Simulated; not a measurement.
**AlCl3 monolayer in a perpendicular field**

What dipole does a perpendicular field induce in the AlCl3 monolayer, and does the gap follow? A positive field points along +c.

Method: plane-wave DFT, PBE-D3(BJ), built-in PAW.

**1. Set-up**

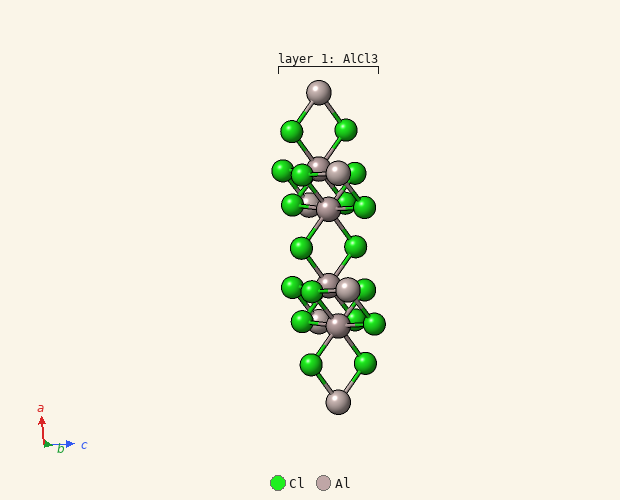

The cell as given, from the side, with the c axis across the page (chlorine green, aluminium light grey). 2×1×1 cells are drawn. Some periodic images of atoms are drawn too.

The cell holds 8 atoms: 6 Cl and 2 Al. Its edges and angles: a = 5.563 Å, b = 5.563 Å, c = 36.037 Å, α = 90.0°, β = 90.0°, γ = 120.0°. Vacuum lies along c.

**2. Relaxation**

The starting cell is a guess, so the in-plane lattice and the atoms are relaxed first, with the slab cut off from its images along the normal.

input.yaml

```yaml
crystal:
  lattice:
    - [5.56325, 0.0, 0.0]
    - [-2.781625, 4.8179158276, 0.0]
    - [0.0, 0.0, 36.0368419994]
  atoms:
    - { symbol: Cl, position: [0.64, 0.0, 0.4648021045] }
    - { symbol: Cl, position: [0.0, 0.64, 0.4648021045] }
    - { symbol: Cl, position: [0.36, 0.36, 0.4648021045] }
    - { symbol: Al, position: [0.3333333333, 0.6666666667, 0.5] }
    - { symbol: Al, position: [0.6666666667, 0.3333333333, 0.5] }
    - { symbol: Cl, position: [0.36, 0.0, 0.5351978955] }
    - { symbol: Cl, position: [0.0, 0.36, 0.5351978955] }
    - { symbol: Cl, position: [0.64, 0.64, 0.5351978955] }
  periodic: [true, true, false]
kpoints:
  mp_grid: { grid: [6, 6, 1] }
hamiltonian:
  xc: pbe
  dispersion: d3bj
scf:
  occupations: { method: fermi_dirac, width: 0.05 }
  convergence: { dr2_threshold: 1.0e-09 }
relax:
  f_tol: 0.004
  max_steps: 90
  cell: {}
output:
  write_potential: true
  write_density: true
  volumetric_format: npy
```

Launch:

```sh
$ dft run input.yaml --threads 2 --pin off --max-ram 3072MiB --backend cpu --events-out ev --progress --plain --runs-dir out
```

Numbers of over 12 decimals in the logs are rounded to 6 here.

Output:

```text
Warning: relax.cell: scf.convergence.dr2_threshold = 1e-9 eV is looser than the 5.08995194429e-10 eV advised for a relaxation that steers and ends on the stress (1e-10 eV for each atom of the cell: 8, times the square of relax.cell.stress_2d_tol = 0.05 N/m over 12.5 Å (the atoms' height at the walk's start and 5 Å past either face), 3.988e-2 GPa, over a crystal's default 0.05). What an SCF threshold leaves in a stress goes as its square root, and in the free energy as the threshold itself, and one threshold admits the most on a small cell: [figures from the program's tests cut] Set scf.convergence.dr2_threshold to 5.08995194429e-10 eV or tighter. [rest of the remark cut]
Engine: dft, x86_64-unknown-linux-gnu
Pseudopotentials: kind: paw
Pseudopotential: Cl, paw, valence charge 7, recommended cutoff 420 eV (normal), Cl.paw
Pseudopotential: Al, paw, valence charge 3, recommended cutoff 420 eV (normal), Al.paw
Functional definition: PBE
  parameter kappa = 0.804
  parameter beta = 0.066725
  exchange = pbe_x(kappa = kappa, mu = beta*pi^2/3)
  correlation = pbe_c(beta = beta)
Crystal: 8 atoms, lattice volume = 965.905 Å³
Basis set: ecut = 420 eV, 18901 PW (Γ), exchange–correlation on 80×80×486 points (8 copies of the dense FFT grid, shifted against one another)
Bands: 32, of which v1, the nominal top of the filled ones, is band 24 counted from 1 (23 counted from 0)
Symmetry: 12 space group operations
Space group: P-31m (ITA 162), of the structure as read, at distance tolerance 9.9e-5 Å
k-points: 7 of 36
Non-local potential: Cl, projectors of the file, l = 0: 2, l = 1: 2, l = 2: 2
Non-local potential: Al, projectors of the file, l = 0: 2, l = 1: 2, l = 2: 1
PAW form: soft (Blöchl's): semilocal exchange-correlation on the pseudo side does not see the compensation charge
PAW one-centre angular grid: Cl, 110 points (default); XC on 64 Gauss nodes
PAW one-centre angular grid: Al, 110 points (default); XC on 64 Gauss nodes
Initial density: superposition of atomic densities (neutral atoms: chi_scale 0, normalization atom), corrected by the library's trained network
Initial wavefunctions: pseudopotential atomic-orbital guess
Functional: x = pbe(κ = 0.804, μ = 0.219515), c = pbe(β = 0.066725)
SCF iter   1: F=—  HF=-7563.962724 eV  |F-HF|=—  |Δ(HF+E_count)|=         —  Δρ=5.71e-4  dr2=1.90e-3  ethr=1.77e-3  ⟨swp⟩=18.0  Hψ=2089  notcnv=0  defer=2
preconditioner: auto → Resta (q_TF=auto, 1.654 Å⁻¹)  ε∞=1.4  [insulator: Δε(μ)=6.161 eV  Ē_g=12.989 eV  σ=0.050 eV  W_gap=1.00  n_scr=84 (ndim 8)  ℏωp=8.3 eV  f_vac=0.814  D(μ)=0.00/eV (n_scr^D=0)  ε∞_Penn≈1.4  vacuum switching on, ρ_ref=1.2e-2 e/Å³]
SCF iter   2: F=—  HF=-7563.957355 eV  |F-HF|=—  |Δ(HF+E_count)|=   5.37e-3  Δρ=2.82e-4  dr2=4.29e-4  ethr=3.96e-6  ⟨swp⟩=3.9  Hψ=721  notcnv=0  defer=12
SCF iter   3: F=—  HF=-7563.957515 eV  |F-HF|=—  |Δ(HF+E_count)|=   1.60e-4  Δρ=6.15e-5  dr2=7.18e-5  ethr=8.93e-7  ⟨swp⟩=2.4  Hψ=466  notcnv=0  defer=12
SCF iter   4: F=—  HF=-7563.957495 eV  |F-HF|=—  |Δ(HF+E_count)|=   2.04e-5  Δρ=2.59e-5  dr2=7.18e-6  ethr=1.50e-7  ⟨swp⟩=2.7  Hψ=427  notcnv=0  defer=12
SCF iter   5: F=—  HF=-7563.957507 eV  |F-HF|=—  |Δ(HF+E_count)|=   1.25e-5  Δρ=9.75e-6  dr2=6.45e-7  ethr=1.50e-8  ⟨swp⟩=2.4  Hψ=383  notcnv=0  defer=12
SCF iter   6: F=—  HF=-7563.957738 eV  |F-HF|=—  |Δ(HF+E_count)|=   2.30e-4  Δρ=1.75e-6  dr2=2.93e-8  ethr=1.34e-9  ⟨swp⟩=3.1  Hψ=504  notcnv=0  defer=20
SCF iter   7: F=—  HF=-7563.957738 eV  |F-HF|=—  |Δ(HF+E_count)|=   1.70e-8  Δρ=3.56e-7  dr2=1.43e-9  ethr=6.09e-11  ⟨swp⟩=3.3  Hψ=494  notcnv=0  defer=20
SCF iter   8: F=-7563.957738 eV  HF=-7563.957738 eV  |F-HF|=1.31e-9  |Δ(HF+E_count)|=   9.24e-9  Δρ=7.26e-8  dr2=4.77e-11  ethr=2.08e-12  ⟨swp⟩=10.4  Hψ=1694  notcnv=0
SCF 1 converged in 8 iterations: F = -7563.957738 eV  dr2 = 4.77e-11
  greatest PAW one-centre occupation: 0.913 electrons in one spin orbital (limit 2), on the Cl atom at site 7 (counted from 0), in its partial waves of l = 0
relax step   1: F+E_penalty+E_count = -7563.95773762 eV  Δ(F+E_penalty+E_count) = +0.000e0 eV  max|allowed force component| = 1.747e0 eV/Å  Δτ_max = 0.0000 Å  P = +9.986 N/m  Ω = 965.905 Å³  fix = [c, alpha, beta]  reactions: c +0.000 N/m  (8 SCF iters, accepted)
Crystal: 8 atoms, lattice volume = 1030.693 Å³
Basis set: ecut = 420 eV, 20269 PW (Γ), exchange–correlation on 80×80×486 points (8 copies of the dense FFT grid, shifted against one another)
Initial density: handed on by an earlier stage of this run
Initial wavefunctions: those handed on with the density
iter 1 solved again at ethr=4.92e-4 eV; its pass at ethr=3.10e-3 eV (dr2=2.36e-1 eV) is discarded
SCF iter   1: F=—  HF=-7565.183583 eV  |F-HF|=—  |Δ(HF+E_count)|=         —  Δρ=2.96e-3  dr2=2.30e-1  ethr=4.92e-4  ⟨swp⟩=2.4  Hψ=1723  notcnv=0
preconditioner: auto → Resta (q_TF=auto, 1.636 Å⁻¹)  ε∞=1.4  [insulator: Δε(μ)=5.892 eV  Ē_g=12.531 eV  σ=0.050 eV  W_gap=1.00  n_scr=84 (ndim 8)  ℏωp=8.0 eV  f_vac=0.815  D(μ)=0.00/eV (n_scr^D=0)  ε∞_Penn≈1.4  vacuum switching on, ρ_ref=1.1e-2 e/Å³]
SCF iter   2: F=—  HF=-7565.116577 eV  |F-HF|=—  |Δ(HF+E_count)|=   6.70e-2  Δρ=1.11e-3  dr2=1.93e-2  ethr=4.80e-4  ⟨swp⟩=4.3  Hψ=589  notcnv=0  defer=5
SCF iter   3: F=—  HF=-7565.111410 eV  |F-HF|=—  |Δ(HF+E_count)|=   5.17e-3  Δρ=4.69e-4  dr2=1.64e-3  ethr=4.01e-5  ⟨swp⟩=2.3  Hψ=430  notcnv=0  defer=8
SCF iter   4: F=—  HF=-7565.111237 eV  |F-HF|=—  |Δ(HF+E_count)|=   1.73e-4  Δρ=1.34e-4  dr2=1.66e-4  ethr=3.41e-6  ⟨swp⟩=3.3  Hψ=510  notcnv=0  defer=8
SCF iter   5: F=—  HF=-7565.111249 eV  |F-HF|=—  |Δ(HF+E_count)|=   1.20e-5  Δρ=2.87e-5  dr2=6.53e-6  ethr=3.45e-7  ⟨swp⟩=2.6  Hψ=415  notcnv=0  defer=8
SCF iter   6: F=—  HF=-7565.111177 eV  |F-HF|=—  |Δ(HF+E_count)|=   7.22e-5  Δρ=6.64e-6  dr2=2.58e-7  ethr=1.36e-8  ⟨swp⟩=2.4  Hψ=418  notcnv=0  defer=8
SCF iter   7: F=—  HF=-7565.111408 eV  |F-HF|=—  |Δ(HF+E_count)|=   2.32e-4  Δρ=1.06e-6  dr2=1.02e-8  ethr=5.38e-10  ⟨swp⟩=3.4  Hψ=528  notcnv=0  defer=8
SCF iter   8: F=-7565.111408 eV  HF=-7565.111408 eV  |F-HF|=4.29e-10  |Δ(HF+E_count)|=   1.17e-8  Δρ=1.72e-7  dr2=2.90e-10  ethr=2.08e-12  ⟨swp⟩=11.1  Hψ=1843  notcnv=0
SCF 2 converged in 8 iterations: F = -7565.111408 eV  dr2 = 2.90e-10
  greatest PAW one-centre occupation: 0.911 electrons in one spin orbital (limit 2), on the Cl atom at site 7 (counted from 0), in its partial waves of l = 0
[...]
SCF iter   6: F=—  HF=-7565.340427 eV  |F-HF|=—  |Δ(HF+E_count)|=   2.37e-4  Δρ=2.68e-6  dr2=6.91e-8  ethr=4.19e-9  ⟨swp⟩=2.3  Hψ=380  notcnv=0  defer=6
SCF iter   7: F=—  HF=-7565.340427 eV  |F-HF|=—  |Δ(HF+E_count)|=   6.54e-8  Δρ=5.78e-7  dr2=2.29e-9  ethr=1.44e-10  ⟨swp⟩=3.0  Hψ=466  notcnv=0  defer=6
SCF iter   8: F=-7565.340427 eV  HF=-7565.340427 eV  |F-HF|=2.31e-10  |Δ(HF+E_count)|=   5.34e-9  Δρ=7.88e-8  dr2=6.72e-11  ethr=2.08e-12  ⟨swp⟩=9.9  Hψ=1643  notcnv=0
SCF 3 converged in 8 iterations: F = -7565.340427 eV  dr2 = 6.72e-11
  greatest PAW one-centre occupation: 0.910 electrons in one spin orbital (limit 2), on the Cl atom at site 7 (counted from 0), in its partial waves of l = 0
relax step   3: F+E_penalty+E_count = -7565.34042748 eV  Δ(F+E_penalty+E_count) = -2.290e-1 eV  max|allowed force component| = 1.683e-1 eV/Å  Δτ_max = 0.0150 Å  P = +0.753 N/m  Ω = 1087.214 Å³  energy of the carried Pulay correction = -1.619e-3 eV  fix = [c, alpha, beta]  reactions: c +0.000 N/m  (8 SCF iters, accepted)
[...]
relax step   4: F+E_penalty+E_count = -7565.35175143 eV  Δ(F+E_penalty+E_count) = -1.132e-2 eV  max|allowed force component| = 7.335e-2 eV/Å  Δτ_max = 0.0299 Å  P = +0.024 N/m  Ω = 1103.386 Å³  energy of the carried Pulay correction = -1.820e-3 eV  fix = [c, alpha, beta]  reactions: c +0.000 N/m  (7 SCF iters, accepted)
[...]
relax step   5: F+E_penalty+E_count = -7565.35504801 eV  Δ(F+E_penalty+E_count) = -3.297e-3 eV  max|allowed force component| = 3.534e-3 eV/Å  Δτ_max = 0.0166 Å  P = -0.043 N/m  Ω = 1105.138 Å³  energy of the carried Pulay correction = -1.842e-3 eV  fix = [c, alpha, beta]  reactions: c -0.000 N/m  (6 SCF iters, accepted)
Initial wavefunctions: pseudopotential atomic-orbital guess (no wavefunctions were taken with the density)
iter 1 solved again at ethr=8.02e-7 eV; its pass at ethr=3.10e-3 eV (dr2=3.85e-4 eV) is discarded
SCF iter   1: F=—  HF=-7565.359293 eV  |F-HF|=—  |Δ(HF+E_count)|=         —  Δρ=5.22e-5  dr2=3.38e-6  ethr=8.02e-7  ⟨swp⟩=6.3  Hψ=2855  notcnv=0
preconditioner: auto → Resta (q_TF=auto, 1.618 Å⁻¹)  ε∞=1.4  [insulator: Δε(μ)=5.525 eV  Ē_g=12.246 eV  σ=0.050 eV  W_gap=1.00  n_scr=96 (ndim 8)  ℏωp=7.7 eV  f_vac=0.814  D(μ)=0.00/eV (n_scr^D=0)  ε∞_Penn≈1.4  vacuum switching on, ρ_ref=1.1e-2 e/Å³]
SCF iter   2: F=—  HF=-7565.359791 eV  |F-HF|=—  |Δ(HF+E_count)|=   4.98e-4  Δρ=2.63e-5  dr2=7.77e-7  ethr=7.03e-9  ⟨swp⟩=3.1  Hψ=515  notcnv=0
SCF iter   3: F=—  HF=-7565.359969 eV  |F-HF|=—  |Δ(HF+E_count)|=   1.78e-4  Δρ=3.60e-6  dr2=1.29e-7  ethr=1.62e-9  ⟨swp⟩=2.3  Hψ=465  notcnv=0  defer=1
SCF iter   4: F=—  HF=-7565.359975 eV  |F-HF|=—  |Δ(HF+E_count)|=   5.40e-6  Δρ=7.47e-7  dr2=3.55e-9  ethr=2.69e-10  ⟨swp⟩=3.1  Hψ=447  notcnv=0  defer=1
iter 5 met the thresholds in force, and the SCF goes on: an eigenvalue changes by 1.49 meV, over its tolerance of 1.01 meV (output.eigenvalues, Limitations)
SCF iter   5: F=-7565.359975 eV  HF=-7565.359975 eV  |F-HF|=1.29e-8  |Δ(HF+E_count)|=   2.47e-7  Δρ=1.31e-7  dr2=8.38e-11  ethr=2.08e-12  ⟨swp⟩=23.7  Hψ=2218  notcnv=0
iter 6 met the thresholds in force, and the SCF goes on: an eigenvalue changes by 1.03 meV, over its tolerance of 1.00 meV (output.eigenvalues, Limitations)
SCF iter   6: F=-7565.359975 eV  HF=-7565.359975 eV  |F-HF|=5.00e-9  |Δ(HF+E_count)|=   7.93e-9  Δρ=2.92e-8  dr2=7.71e-12  ethr=1.00e-12  ⟨swp⟩=6.3  Hψ=1318  notcnv=0
Mixer restart at iter 6: flushing history
SCF iter   7: F=-7565.359975 eV  HF=-7565.359975 eV  |F-HF|=2.46e-11  |Δ(HF+E_count)|=   5.00e-9  Δρ=2.11e-8  dr2=9.75e-12  ethr=1.00e-12  ⟨swp⟩=6.9  Hψ=1279  notcnv=0
SCF 6 converged in 7 iterations: F = -7565.359975 eV  dr2 = 9.75e-12
relax step   6: F+E_penalty+E_count = -7565.35997509 eV  Δ(F+E_penalty+E_count) = -4.927e-3 eV  max|allowed force component| = 3.771e-3 eV/Å  Δτ_max = 0.0000 Å  P = -0.013 N/m  Ω = 1105.138 Å³  fix = [c, alpha, beta]  reactions: c -0.000 N/m  stress off target by 1.27e-2 N/m on what of the cell is left free  SCF on the basis re-selected at this cell (its energy is not comparable with the rows above)  (7 SCF iters)
basis re-selected at this cell: Δ(F+E_penalty+E_count) = -4.927e-3 eV, ΔP = +0.030 N/m vs the last step (what re-selecting the basis moved, of the pressure what is left beyond the Pulay correction that the steps carried, after the strain that the cell walked since its last selection, with what the two solves' SCF thresholds leave and, on support functions, any second-order correction that the steps lacked; it is no m [...]
SCF converged after 7 iterations
an eigenvalue changed by more than its tolerance at an iteration that met the thresholds in force, so the SCF went on 2 times, its first undamped step at iteration 6: the last check found none over its tolerance
Free energy (F): -7565.359975 eV
Harris-Foulkes:  -7565.359975 eV  (|F-HF|=2.46e-11)
Internal energy: -7565.359975 eV  (E = F + TS)
E sigma→0 (E₀):  -7565.359975 eV
Fermi energy:    -5.128461 eV
--- Per-component energies (eV) ---
  E_band       = -605.436559
  E_kinetic    = 1018.832301
  E_local      = -52092.108329  (includes V_loc(G=0)·N_el)
  E_nonlocal   = 188.597474
  E_hartree    = 25529.668381
  E_xc         = -723.990493
  E_vxc        = -792.661192  (∫ρ·V_xc dr)
  E_paw        = -4889.419917  (= ΣΔE_a)
  E_vpaw       = 12.565854  (= ΣTr[D̂ρ^β])
  E_aug_tail   = 0.000539  (compensation charges beyond the density's cutoff)
  E_ewald      = 23404.314114
  E_disp       = -1.254045  (pairwise vdW)
  E_smearing   = -0.000000  (= −TS)
  E_closure    = -0.000000  (closes the sum)
  Σ components = -7565.359975   (vs F -7565.359975, Δ=0.00e0)
--- Forces (eV/Å), atoms counted from 1 ---
  atom   1  Cl    -0.00377091     0.00000000    -0.00294866
  atom   2  Cl     0.00188546    -0.00326571    -0.00294866
  atom   3  Cl     0.00188546     0.00326571    -0.00294866
  atom   4  Al     0.00000000    -0.00000000     0.00000000
  atom   5  Al     0.00000000     0.00000000    -0.00000000
  atom   6  Cl     0.00377091    -0.00000000     0.00294866
  atom   7  Cl    -0.00188546     0.00326571     0.00294866
  atom   8  Cl    -0.00188546    -0.00326571     0.00294866
  max |Σ_I F_I| component: 1.56e-17 eV/Å
--- 2D stress c σ (N/m, compression-positive) ---
       -0.012714       0.000000      -0.000000
        0.000000      -0.012714       0.000000
       -0.000000       0.000000      -0.000000
  P = ½ c Tr σ = -0.0127 N/m
--- Band table (eV; the first three rows and the last of 7) ---
  k-point 0: bands = [... 20 lower, -8.0540, -8.0540, -7.9577, -7.9577, -2.3235, -2.2350, -0.6894 (-0.6894°), -0.2641 (-0.2653°), ... 4 higher]
  k-point 1: bands = [... 20 lower, -8.3643, -8.1529, -8.0388, -7.9576, -2.2714, -2.0349, -0.4192 (-0.4192°), -0.3296 (-0.3297°), ... 4 higher]
  k-point 2: bands = [... 20 lower, -8.3751, -8.1690, -8.1029, -8.0223, -2.2810, -1.8205, -0.2224 (-0.2224°), -0.0650 (-0.0651°), ... 4 higher]
  k-point 6: bands = [... 20 lower, -8.4765, -8.1938, -7.9973, -7.9973, -2.2278, -2.2278, -0.2720, -0.2720, ... 4 higher]
  ° read free of the cell's end (the report's vacuum.weakly_bound_levels)
--- Relaxed structure (5 steps of the walk, 5 accepted, 1 SCFs on fresh bases) ---
  F+E_penalty+E_count = -7565.35997509 eV   max|allowed force component| = 3.771e-3 eV/Å   (the final SCF, on the basis selected at the relaxed cell)
  cell:  # Å, volume = 1105.1380 Å³
    - [5.950721, 0.0, 0]
    - [-2.975360, 5.153475, 0]
    - [0, 0, 36.0368419994]
  atoms:
    - { symbol: Cl, position: [0.642063, -1.3502130937291736e-19, 0.462963] }
    - { symbol: Cl, position: [-1.1102230246251565e-16, 0.642063, 0.462963] }
    - { symbol: Cl, position: [0.357937, 0.357937, 0.462963] }
    - { symbol: Al, position: [0.333333, 0.666667, 0.5] }
    - { symbol: Al, position: [0.666667, 0.333333, 0.5] }
    - { symbol: Cl, position: [0.357937, -1.3502130937291473e-19, 0.537037] }
    - { symbol: Cl, position: [-5.551115123125783e-17, 0.357937, 0.537037] }
    - { symbol: Cl, position: [0.642063, 0.642063, 0.537037] }
```

The job ended after 22 s (2 threads of AMD EPYC 9R45, shared host; peak memory 1.2 GiB; 43 s of CPU time).

The steps of the relaxation:

```tsv
step	energy less that of the first step (eV)	largest force component (eV/Å)	volume (Å³)
1	0.0000	1.7466	965.91
2	-1.1537	0.5832	1030.69
3	-1.3827	0.1683	1087.21
4	-1.3940	0.0733	1103.39
5	-1.3973	0.0035	1105.14
6*	-1.4022	0.0038	1105.14
```

Relaxation steps marked * repeat the geometry before them on a plane-wave basis chosen anew for their cell, so energy and pressure can jump there.

Forces are held to the 12 operations that the run works with; a distortion that breaks them can't arise in this run.

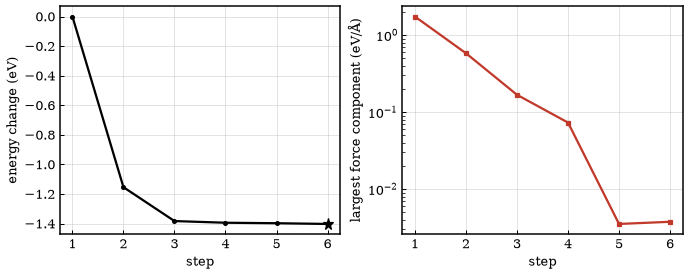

Energy and largest force along the relaxation. Stars mark steps on a basis chosen anew.

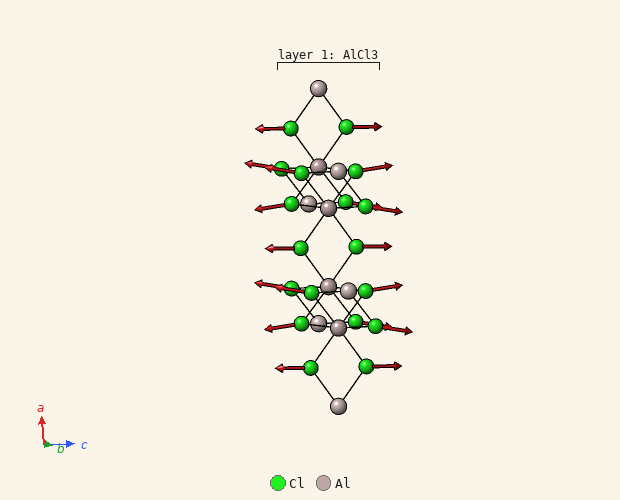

Displacements in the relaxation, exaggerated, measured against the changing cell; the longest in the cell stands for 0.07 Å. 2×1×1 cells are drawn. Some periodic images of atoms are drawn too.

```tsv
cell as run	before	after	change
a (Å)	5.563	5.951	+7.0 %
b (Å)	5.563	5.951	+7.0 %
```

The atoms that moved most (Å, along periodic axes as changes of fractional coordinates times the final cell, across vacuum about the mean position):

```tsv
atom	dx	dy	dz	length
Cl1	0.012	0.000	-0.066	0.067
Cl3	-0.006	-0.011	-0.066	0.067
Cl2	-0.006	0.011	-0.066	0.067
Cl7	0.006	-0.011	0.066	0.067
Cl8	0.006	0.011	0.066	0.067
Cl6	-0.012	0.000	0.066	0.067
```

Numbers from this step:

* gap on the k-mesh: 5.525 eV

The lattice constant a goes from 5.563 to 5.951 Å.

[end of part 1 of 2]

[Logs are printed without paths, hosts, clocks, repeated set-up lines and the standing remarks that a program may print on its own settings, such as how far it seeks lower states.]

[Hosts, paths, dates, database ids (printed as entryN), source tags and the programs' standing remarks are cut or masked in the printed files.]

[Maps of the electrostatic potential energy from the program leave out the sawtooth potential of an applied field or a dipole correction, so their vacuum need not be flat; planar profiles and work functions include it.]
